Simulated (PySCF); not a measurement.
System: C3H2F3O3S (charge −1).

Input file:

```
{"job": {"kind": "nmr", "xc": "PBE0", "basis": "pcSseg-1", "pop": false}, "charge": -1, "multiplicity": 1}
O     -2.081700     1.549100     1.332600
S     -1.960600     0.538400     0.307600
O     -2.773500     0.680700    -0.871600
O     -2.111100    -0.846700     0.808600
C     -0.123200     0.705900    -0.222300
C      0.715200    -0.077100     0.738500
F      0.734600     0.245300     2.057000
C      1.402000    -1.213400     0.418800
F      2.330700    -1.678600     1.359800
F      1.644500    -1.548500    -0.871400
H     -0.056100     1.801100    -0.230300
H      0.047000     0.305500    -1.178100
```

Run with:

```sh
OMP_NUM_THREADS=1 python probes_run.py task.json out
```

Geometry: GFN2-xTB, MD frame at 250 fs, 400 K.

All numbers below come from PBE0/pcSseg-1, SCF density, gas phase, non-relativistic in PySCF.

Question: What will maps of the electron density and electron localisation function show?

Answer: C–F (1.35 Å): ρ is about 2.2 e/Å³ halfway, with its minimum of 1.7 e/Å³ about 0.5 Å from C; the ELF peaks at about 0.85 between the atoms, as expected for a polar covalent bond.
C–C (1.37 Å): the density is about 2.2 e/Å³ at the midpoint; the ELF peaks at about 0.95 between the atoms (a covalent bond).
C–H (1.05 Å): ρ at the midpoint is about 2.2 e/Å³; the ELF climbs to about 1 towards the hydrogen, as it does in any bond to H; an ordinary covalent bond to hydrogen.
C–F (1.40 Å): ρ at the midpoint is about 2 e/Å³, with its minimum of 1.6 e/Å³ about 0.5 Å from C; the ELF peaks at about 0.85 between the atoms; a shared but strongly polarised pair.

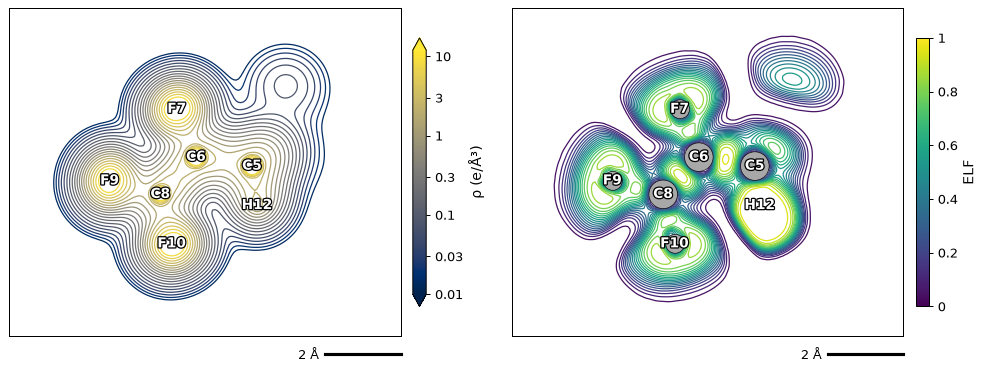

Computed electron density and electron localisation function on the plane of atoms C5, C6 and F7, in this order. Grey discs cover the atomic cores in the ELF map. 

The PBE0/pcSseg-1 NMR shielding run behind this (12 atoms in its input) took 51 s (wall time) on one thread of Arm Neoverse N1, with a peak memory of 0.83 GiB. The host was shared with other jobs.
